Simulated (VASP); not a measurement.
## Bi$_{2}$Si$_{3}$TeSe$_{2}$: geometry relaxation (part 1 of 6)

- system: Bi$_{2}$Si$_{3}$TeSe$_{2}$ (P-6m2, 8 atoms in the cell)
- method: Kohn-Sham DFT of a periodic cell, PBE, VASP PAW PBE potentials, recommended, no spin polarisation (VASP 6.6.1)

The structure was built on a prototype by a generator; it need not be a known phase. The run did not end well.

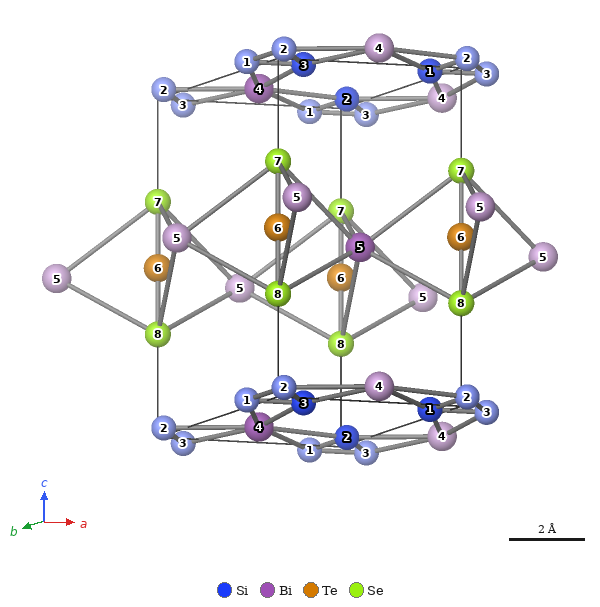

*The input geometry (ball-and-stick view of the cell of the calculation, seen at an oblique angle; neighbours outside the cell are drawn fainter; atoms are numbered from 1 in the order of the input). An atom can appear more than once, as a periodic image.*

## INCAR
```
SYSTEM = Si3Bi2TeSe2
PREC = Normal
ENCUT = 520
EDIFF = 1E-4
ISMEAR = 0
SIGMA = 0.15
LREAL = .False.
LASPH = .True.
NELM = 60
ALGO = Fast
ISIF = 3
LWAVE = .False.
LCHARG = .False.
GGA = PE
IBRION = 2
NSW = 24
EDIFFG = -0.08
```

## KPOINTS
```
Automatic mesh
0
Gamma
  3 3 2
  0 0 0
```

## POSCAR
```
Si3Bi2TeSe2
1.0
    5.0129192400      0.0000000000      0.0000000000
   -2.5064596200      4.3413154100      0.0000000000
    0.0000000000      0.0000000000      9.5118236200
Si Bi Te Se
3 2 1 2
Direct
    0.8968265900      0.1031734100      0.0000000000
    0.8968265900      0.7936531800      0.0000000000
    0.2063468200      0.1031734100      0.0000000000
    0.3333333300      0.6666666700      0.0000000000
    0.6666666700      0.3333333300      0.5000000000
    0.0000000000      0.0000000000      0.5000000000
    0.0000000000      0.0000000000      0.6957303900
    0.0000000000      0.0000000000      0.3042696100
```

Run on 1 thread of Intel Xeon @ 2.50GHz (Skylake/Cascade Lake), 176 GiB of memory available, shared host.

Command:
```bash
cat potpaw_PBE.64/Si/POTCAR potpaw_PBE.64/Bi_d/POTCAR potpaw_PBE.64/Te/POTCAR potpaw_PBE.64/Se/POTCAR > POTCAR
mpirun -np 1 vasp_std > vasp.out
```

## OSZICAR
```
N       E                     dE             d eps       ncg     rms          rms(c)
DAV:   1     0.596476661516E+03    0.59648E+03   -0.27434E+04   432   0.160E+03
DAV:   2     0.646798911674E+02   -0.53180E+03   -0.52095E+03   476   0.399E+02
DAV:   3     0.150539733691E+01   -0.63174E+02   -0.61582E+02   520   0.154E+02
DAV:   4    -0.203508106776E+01   -0.35405E+01   -0.34592E+01   568   0.376E+01
DAV:   5    -0.219008043602E+01   -0.15500E+00   -0.15423E+00   624   0.687E+00    0.295E+01
RMM:   6     0.106658762208E+02    0.12856E+02   -0.33888E+01   464   0.145E+01    0.170E+01
RMM:   7     0.121605579688E+02    0.14947E+01   -0.59663E+00   527   0.109E+01    0.118E+01
RMM:   8     0.121655156085E+02    0.49576E-02   -0.26783E+00   521   0.584E+00    0.244E+00
RMM:   9     0.121970103219E+02    0.31495E-01   -0.30686E-01   492   0.294E+00    0.121E+00
RMM:  10     0.121490694761E+02   -0.47941E-01   -0.19796E-01   506   0.179E+00    0.132E+00
RMM:  11     0.122023577238E+02    0.53288E-01   -0.35428E-02   567   0.935E-01    0.834E-01
RMM:  12     0.122129723841E+02    0.10615E-01   -0.12463E-02   527   0.425E-01    0.624E-01
RMM:  13     0.122180740949E+02    0.51017E-02   -0.12953E-02   449   0.332E-01    0.382E-01
RMM:  14     0.122199842389E+02    0.19101E-02   -0.28544E-03   414   0.230E-01    0.159E-01
RMM:  15     0.122200919302E+02    0.10769E-03   -0.10967E-03   464   0.122E-01    0.110E-01
RMM:  16     0.122200876664E+02   -0.42638E-05   -0.22202E-04   277   0.593E-02
   1 F= 0.12220088E+02 E0= 0.12274152E+02  d E =0.122201E+02
       N       E                     dE             d eps       ncg     rms          rms(c)
DAV:   1    -0.652518897831E+03   -0.66474E+03   -0.21302E+04   628   0.512E+02    0.127E+02
RMM:   2    -0.194621310551E+03    0.45790E+03   -0.12772E+03   571   0.176E+02    0.522E+01
RMM:   3    -0.167812051125E+02    0.17784E+03   -0.36123E+02   556   0.120E+02    0.484E+01
RMM:   4     0.122057469302E+02    0.28987E+02   -0.14787E+02   586   0.718E+01    0.283E+01
RMM:   5     0.289546402834E+02    0.16749E+02   -0.53791E+01   577   0.414E+01    0.110E+01
RMM:   6     0.327440249935E+02    0.37894E+01   -0.25937E+01   592   0.245E+01    0.555E+00
RMM:   7     0.318428465993E+02   -0.90118E+00   -0.87426E+00   631   0.129E+01    0.445E+00
RMM:   8     0.319691903591E+02    0.12634E+00   -0.14455E+01   622   0.113E+01    0.322E+00
RMM:   9     0.306447341983E+02   -0.13245E+01   -0.15984E+01   589   0.930E+00    0.387E+00
RMM:  10     0.293583072631E+02   -0.12864E+01   -0.16377E+01   621   0.756E+00    0.212E+00
RMM:  11     0.289333351765E+02   -0.42497E+00   -0.73986E+00   628   0.632E+00    0.162E+00
RMM:  12     0.286418472043E+02   -0.29149E+00   -0.47788E+00   624   0.533E+00    0.150E+00
RMM:  13     0.283643170866E+02   -0.27753E+00   -0.29513E+00   637   0.441E+00    0.135E+00
RMM:  14     0.282023702939E+02   -0.16195E+00   -0.23963E+00   641   0.396E+00    0.754E-01
RMM:  15     0.279779502416E+02   -0.22442E+00   -0.22730E+00   647   0.393E+00    0.758E-01
RMM:  16     0.278783082535E+02   -0.99642E-01   -0.12090E+00   658   0.358E+00    0.728E-01
RMM:  17     0.277934640880E+02   -0.84844E-01   -0.10020E+00   601   0.338E+00    0.661E-01
RMM:  18     0.277113358952E+02   -0.82128E-01   -0.92034E-01   596   0.321E+00    0.801E-01
RMM:  19     0.276679742760E+02   -0.43362E-01   -0.45000E-01   582   0.310E+00    0.981E-01
RMM:  20     0.275451408339E+02   -0.12283E+00   -0.16806E+00   650   0.321E+00    0.250E-01
RMM:  21     0.274738287245E+02   -0.71312E-01   -0.80411E-01   622   0.288E+00    0.295E-01
RMM:  22     0.273862444093E+02   -0.87584E-01   -0.10099E+00   608   0.279E+00    0.258E-01
RMM:  23     0.273319189012E+02   -0.54326E-01   -0.62765E-01   561   0.269E+00    0.418E-01
RMM:  24     0.272751790520E+02   -0.56740E-01   -0.70716E-01   598   0.266E+00    0.385E-01
RMM:  25     0.272293091539E+02   -0.45870E-01   -0.53266E-01   548   0.256E+00    0.579E-01
RMM:  26     0.271286672819E+02   -0.10064E+00   -0.53618E-01   547   0.253E+00    0.708E-01
RMM:  27     0.269335333637E+02   -0.19513E+00   -0.12206E+00   497   0.254E+00    0.886E-01
RMM:  28     0.267065895396E+02   -0.22694E+00   -0.23328E+00   465   0.251E+00    0.112E+00
RMM:  29     0.266071715491E+02   -0.99418E-01   -0.10956E+00   456   0.237E+00    0.148E+00
RMM:  30     0.265550660061E+02   -0.52106E-01   -0.63299E-01   498   0.229E+00    0.156E+00
RMM:  31     0.265302620736E+02   -0.24804E-01   -0.36533E-01   492   0.223E+00    0.169E+00
RMM:  32     0.264943946157E+02   -0.35867E-01   -0.44585E-01   458   0.218E+00    0.177E+00
RMM:  33     0.264624041922E+02   -0.31990E-01   -0.39349E-01   426   0.214E+00    0.195E+00
RMM:  34     0.264302962474E+02   -0.32108E-01   -0.41391E-01   447   0.211E+00    0.205E+00
RMM:  35     0.264010688080E+02   -0.29227E-01   -0.38013E-01   437   0.207E+00    0.221E+00
RMM:  36     0.263715985416E+02   -0.29470E-01   -0.36975E-01   412   0.203E+00    0.233E+00
RMM:  37     0.263466103558E+02   -0.24988E-01   -0.33605E-01   435   0.201E+00    0.248E+00
RMM:  38     0.263219368836E+02   -0.24673E-01   -0.31785E-01   411   0.198E+00    0.261E+00
RMM:  39     0.263002484788E+02   -0.21688E-01   -0.28909E-01   404   0.195E+00    0.276E+00
RMM:  40     0.262802148934E+02   -0.20034E-01   -0.26888E-01   389   0.192E+00    0.290E+00
RMM:  41     0.262617024863E+02   -0.18512E-01   -0.25221E-01   383   0.190E+00    0.304E+00
RMM:  42     0.262451763771E+02   -0.16526E-01   -0.23159E-01   396   0.187E+00    0.317E+00
RMM:  43     0.262296508415E+02   -0.15526E-01   -0.22040E-01   378   0.184E+00    0.330E+00
RMM:  44     0.262157175085E+02   -0.13933E-01   -0.20274E-01   387   0.181E+00    0.343E+00
RMM:  45     0.262024831352E+02   -0.13234E-01   -0.19519E-01   383   0.179E+00    0.356E+00
RMM:  46     0.261903070326E+02   -0.12176E-01   -0.18117E-01   389   0.179E+00    0.368E+00
RMM:  47     0.261780066246E+02   -0.12300E-01   -0.18516E-01   427   0.173E+00    0.379E+00
RMM:  48     0.261743024565E+02   -0.37042E-02   -0.12445E-01   430   0.171E+00    0.389E+00
RMM:  49     0.261602944258E+02   -0.14008E-01   -0.17512E-01   429   0.168E+00    0.402E+00
RMM:  50     0.261596826249E+02   -0.61180E-03   -0.10881E-01   409   0.165E+00    0.410E+00
RMM:  51     0.261494564604E+02   -0.10226E-01   -0.16067E-01   396   0.162E+00    0.421E+00
RMM:  52     0.261404888407E+02   -0.89676E-02   -0.14069E-01   421   0.160E+00    0.431E+00
RMM:  53     0.261236875356E+02   -0.16801E-01   -0.17511E-01   433   0.158E+00    0.445E+00
RMM:  54     0.261166510024E+02   -0.70365E-02   -0.12097E-01   386   0.155E+00    0.454E+00
RMM:  55     0.261085217364E+02   -0.81293E-02   -0.13848E-01   397   0.153E+00    0.464E+00
RMM:  56     0.261031134400E+02   -0.54083E-02   -0.11474E-01   375   0.151E+00    0.472E+00
RMM:  57     0.260885524954E+02   -0.14561E-01   -0.16992E-01   435   0.149E+00    0.485E+00
RMM:  58     0.260962508123E+02    0.76983E-02   -0.40491E-02   442   0.147E+00    0.488E+00
RMM:  59     0.260943619646E+02   -0.18888E-02   -0.11885E-01   462   0.145E+00    0.496E+00
RMM:  60     0.260888149554E+02   -0.55470E-02   -0.10178E-01   393   0.143E+00
   2 F= 0.26088815E+02 E0= 0.26157764E+02  d E =0.138687E+02
       N       E                     dE             d eps       ncg     rms          rms(c)
DAV:   1    -0.554400564057E+02   -0.81534E+02   -0.77873E+02   632   0.284E+01    0.607E+01
RMM:   2    -0.316078117915E+02    0.23832E+02   -0.17833E+02   493   0.315E+01    0.181E+01
RMM:   3    -0.165015036059E+02    0.15106E+02   -0.40622E+01   458   0.152E+01    0.179E+01
RMM:   4    -0.181183079032E+02   -0.16168E+01   -0.75837E+01   536   0.157E+01    0.124E+01
RMM:   5    -0.949047256773E+01    0.86278E+01   -0.23258E+01   494   0.887E+00    0.902E+00
RMM:   6    -0.955706667555E+01   -0.66594E-01   -0.36495E+00   508   0.510E+00    0.594E+00
RMM:   7    -0.912984531163E+01    0.42722E+00    0.58685E-01   544   0.374E+00    0.278E+00
RMM:   8    -0.985409235124E+01   -0.72425E+00   -0.14207E+00   560   0.483E+00    0.727E+00
RMM:   9    -0.885241571473E+01    0.10017E+01    0.16461E-01   586   0.298E+00    0.530E+00
RMM:  10    -0.849482145642E+01    0.35759E+00   -0.55642E-01   582   0.220E+00    0.311E+00
RMM:  11    -0.840678275186E+01    0.88039E-01   -0.42846E-01   587   0.172E+00    0.204E+00
RMM:  12    -0.836496856667E+01    0.41814E-01   -0.11735E-01   578   0.152E+00    0.120E+00
RMM:  13    -0.834729322708E+01    0.17675E-01   -0.18833E-01   572   0.157E+00    0.501E-01
RMM:  14    -0.835942250482E+01   -0.12129E-01   -0.17529E-01   558   0.118E+00    0.261E-01
RMM:  15    -0.837200981629E+01   -0.12587E-01   -0.13782E-01   553   0.117E+00    0.117E-01
RMM:  16    -0.837358828410E+01   -0.15785E-02   -0.28273E-02   532   0.101E+00    0.130E-01
RMM:  17    -0.839652204370E+01   -0.22934E-01   -0.20800E-01   510   0.922E-01    0.235E-01
RMM:  18    -0.841198012125E+01   -0.15458E-01   -0.15117E-01   476   0.857E-01    0.310E-01
RMM:  19    -0.843974598996E+01   -0.27766E-01   -0.21851E-01   505   0.865E-01    0.523E-01
RMM:  20    -0.848646578574E+01   -0.46720E-01   -0.28826E-01   534   0.900E-01    0.847E-01
RMM:  21    -0.847770574620E+01    0.87600E-02   -0.25548E-01   588   0.917E-01    0.595E-01
RMM:  22    -0.848319169818E+01   -0.54860E-02   -0.14904E-01   541   0.786E-01    0.541E-01
RMM:  23    -0.849264991991E+01   -0.94582E-02   -0.15526E-01   511   0.739E-01    0.519E-01
RMM:  24    -0.850267058703E+01   -0.10021E-01   -0.13071E-01   490   0.693E-01    0.537E-01
RMM:  25    -0.851789436145E+01   -0.15224E-01   -0.15246E-01   470   0.673E-01    0.608E-01
RMM:  26    -0.852420880204E+01   -0.63144E-02   -0.12642E-01   499   0.666E-01    0.574E-01
RMM:  27    -0.852900725214E+01   -0.47985E-02   -0.13888E-01   521   0.657E-01    0.466E-01
RMM:  28    -0.853436227860E+01   -0.53550E-02   -0.85175E-02   471   0.606E-01    0.451E-01
RMM:  29    -0.854394488184E+01   -0.95826E-02   -0.77213E-02   418   0.583E-01    0.525E-01
RMM:  30    -0.854880655597E+01   -0.48617E-02   -0.10634E-01   466   0.574E-01    0.467E-01
RMM:  31    -0.855269515728E+01   -0.38886E-02   -0.88511E-02   490   0.557E-01    0.400E-01
RMM:  32    -0.855649145172E+01   -0.37963E-02   -0.93980E-02   499   0.550E-01    0.271E-01
RMM:  33    -0.855956232285E+01   -0.30709E-02   -0.32723E-02   422   0.510E-01    0.291E-01
RMM:  34    -0.856462817062E+01   -0.50658E-02   -0.67384E-02   482   0.500E-01    0.268E-01
RMM:  35    -0.856736839081E+01   -0.27402E-02   -0.31315E-02   376   0.477E-01    0.279E-01
RMM:  36    -0.857144712353E+01   -0.40787E-02   -0.41215E-02   359   0.465E-01    0.301E-01
RMM:  37    -0.857479644393E+01   -0.33493E-02   -0.48618E-02   453   0.468E-01    0.270E-01
RMM:  38    -0.857802366382E+01   -0.32272E-02   -0.37182E-02   432   0.454E-01    0.273E-01
RMM:  39    -0.858086201135E+01   -0.28383E-02   -0.30856E-02   375   0.441E-01    0.284E-01
RMM:  40    -0.858351164842E+01   -0.26496E-02   -0.30857E-02   366   0.431E-01    0.286E-01
RMM:  41    -0.858618058911E+01   -0.26689E-02   -0.14392E-02   417   0.427E-01    0.343E-01
RMM:  42    -0.858853891600E+01   -0.23583E-02   -0.32288E-02   371   0.415E-01    0.336E-01
RMM:  43    -0.859060331118E+01   -0.20644E-02   -0.23105E-02   346   0.405E-01    0.345E-01
RMM:  44    -0.859315592803E+01   -0.25526E-02   -0.19263E-02   337   0.400E-01    0.377E-01
RMM:  45    -0.859518820805E+01   -0.20323E-02   -0.27380E-02   367   0.396E-01    0.373E-01
RMM:  46    -0.859703349495E+01   -0.18453E-02   -0.24810E-02   396   0.393E-01    0.369E-01
RMM:  47    -0.860094452364E+01   -0.39110E-02   -0.12794E-02   400   0.402E-01    0.440E-01
RMM:  48    -0.860223773223E+01   -0.12932E-02   -0.21293E-02   359   0.387E-01    0.443E-01
RMM:  49    -0.860357442821E+01   -0.13367E-02   -0.27018E-02   378   0.381E-01    0.426E-01
RMM:  50    -0.860496796142E+01   -0.13935E-02   -0.28110E-02   404   0.375E-01    0.403E-01
RMM:  51    -0.860796587844E+01   -0.29979E-02   -0.17881E-02   403   0.377E-01    0.440E-01
RMM:  52    -0.861208747687E+01   -0.41216E-02   -0.10779E-02   410   0.385E-01    0.519E-01
RMM:  53    -0.861342139147E+01   -0.13339E-02   -0.19162E-02   373   0.371E-01    0.528E-01
RMM:  54    -0.861524132901E+01   -0.18199E-02   -0.20336E-02   322   0.362E-01    0.543E-01
RMM:  55    -0.861709171533E+01   -0.18504E-02   -0.13722E-02   330   0.360E-01    0.569E-01
RMM:  56    -0.861882308502E+01   -0.17314E-02   -0.19999E-02   313   0.354E-01    0.582E-01
RMM:  57    -0.862065261804E+01   -0.18295E-02   -0.19971E-02   342   0.353E-01    0.592E-01
RMM:  58    -0.862147360399E+01   -0.82099E-03   -0.23245E-02   376   0.350E-01    0.579E-01
RMM:  59    -0.862369958862E+01   -0.22260E-02   -0.19324E-02   320   0.345E-01    0.597E-01
RMM:  60    -0.862498198287E+01   -0.12824E-02   -0.18333E-02   335   0.343E-01
   3 F= -.86249820E+01 E0= -.84717983E+01  d E =-.208451E+02
       N       E                     dE             d eps       ncg     rms          rms(c)
DAV:   1    -0.110456599550E+03   -0.10183E+03   -0.16893E+03   496   0.220E+02    0.547E+01
RMM:   2    -0.243354962699E+02    0.86121E+02   -0.26654E+02   486   0.117E+02    0.145E+01
RMM:   3    -0.194348808045E+02    0.49006E+01   -0.52044E+01   465   0.310E+01    0.922E+00
RMM:   4    -0.196425476788E+02   -0.20767E+00   -0.12538E+01   558   0.160E+01    0.978E+00
RMM:   5    -0.199875817452E+02   -0.34503E+00   -0.36553E+00   614   0.643E+00    0.932E+00
RMM:   6    -0.208183030561E+02   -0.83072E+00   -0.23422E+00   578   0.333E+00    0.955E+00
RMM:   7    -0.212493507242E+02   -0.43105E+00   -0.19890E+00   537   0.411E+00    0.466E+00
RMM:   8    -0.207651423335E+02    0.48421E+00   -0.12830E+00   540   0.514E+00    0.406E+00
RMM:   9    -0.205944488928E+02    0.17069E+00   -0.30050E-01   539   0.170E+00    0.283E+00
RMM:  10    -0.205502078346E+02    0.44241E-01   -0.15702E-01   556   0.103E+00    0.155E+00
RMM:  11    -0.205483046570E+02    0.19032E-02   -0.95984E-02   526   0.800E-01    0.557E-01
RMM:  12    -0.205669044309E+02   -0.18600E-01   -0.66513E-02   533   0.657E-01    0.717E-01
RMM:  13    -0.205678764637E+02   -0.97203E-03   -0.46124E-02   512   0.461E-01    0.425E-01
RMM:  14    -0.205696971307E+02   -0.18207E-02   -0.30598E-02   495   0.230E-01    0.117E-01
RMM:  15    -0.205726808521E+02   -0.29837E-02   -0.26959E-02   449   0.139E-01    0.861E-02
RMM:  16    -0.205746778039E+02   -0.19970E-02   -0.20212E-02   408   0.105E-01    0.629E-02
RMM:  17    -0.205764408049E+02   -0.17630E-02   -0.17836E-02   371   0.768E-02    0.490E-02
RMM:  18    -0.205778787365E+02   -0.14379E-02   -0.14239E-02   325   0.549E-02    0.358E-02
RMM:  19    -0.205791569196E+02   -0.12782E-02   -0.12668E-02   268   0.452E-02    0.231E-02
RMM:  20    -0.205803004354E+02   -0.11435E-02   -0.11144E-02   238   0.395E-02    0.320E-02
RMM:  21    -0.205813519619E+02   -0.10515E-02   -0.10413E-02   268   0.407E-02    0.341E-02
RMM:  22    -0.205823413761E+02   -0.98941E-03   -0.96094E-03   201   0.342E-02    0.375E-02
RMM:  23    -0.205832898035E+02   -0.94843E-03   -0.92090E-03   211   0.349E-02    0.364E-02
RMM:  24    -0.205843690636E+02   -0.10793E-02   -0.10143E-02   165   0.317E-02    0.473E-02
RMM:  25    -0.205854657154E+02   -0.10967E-02   -0.10164E-02   170   0.314E-02    0.567E-02
RMM:  26    -0.205866964151E+02   -0.12307E-02   -0.11335E-02   153   0.309E-02    0.688E-02
RMM:  27    -0.205880444809E+02   -0.13481E-02   -0.12511E-02   151   0.314E-02    0.786E-02
RMM:  28    -0.205896222615E+02   -0.15778E-02   -0.13874E-02   149   0.309E-02    0.929E-02
RMM:  29    -0.205911703280E+02   -0.15481E-02   -0.13992E-02   157   0.309E-02    0.105E-01
RMM:  30    -0.205928120041E+02   -0.16417E-02   -0.15079E-02   154   0.309E-02    0.118E-01
RMM:  31    -0.205943299888E+02   -0.15180E-02   -0.14024E-02   147   0.309E-02    0.129E-01
RMM:  32    -0.205958122924E+02   -0.14823E-02   -0.13884E-02   146   0.307E-02    0.140E-01
RMM:  33    -0.205969839403E+02   -0.11716E-02   -0.10969E-02   145   0.311E-02    0.149E-01
RMM:  34    -0.205980562575E+02   -0.10723E-02   -0.10224E-02   143   0.310E-02    0.157E-01
RMM:  35    -0.205988528255E+02   -0.79657E-03   -0.75917E-03   139   0.294E-02    0.164E-01
RMM:  36    -0.205996416777E+02   -0.78885E-03   -0.76533E-03   137   0.278E-02    0.170E-01
RMM:  37    -0.206002278944E+02   -0.58622E-03   -0.56582E-03   139   0.260E-02    0.175E-01
RMM:  38    -0.206008399274E+02   -0.61203E-03   -0.59826E-03   136   0.250E-02    0.180E-01
RMM:  39    -0.206012992269E+02   -0.45930E-03   -0.44512E-03   129   0.242E-02    0.184E-01
RMM:  40    -0.206018469320E+02   -0.54771E-03   -0.53868E-03   129   0.240E-02    0.188E-01
RMM:  41    -0.206022253061E+02   -0.37837E-03   -0.37123E-03   133   0.241E-02    0.191E-01
RMM:  42    -0.206026054733E+02   -0.38017E-03   -0.37587E-03   127   0.240E-02    0.195E-01
```

Time and hardware: the PBE cell relaxation behind this (8 atoms in its input) lasted 20 min of wall time on one MPI rank of Intel Xeon Platinum 8259CL (Skylake/Cascade Lake). The machine was shared, so the time is rough.
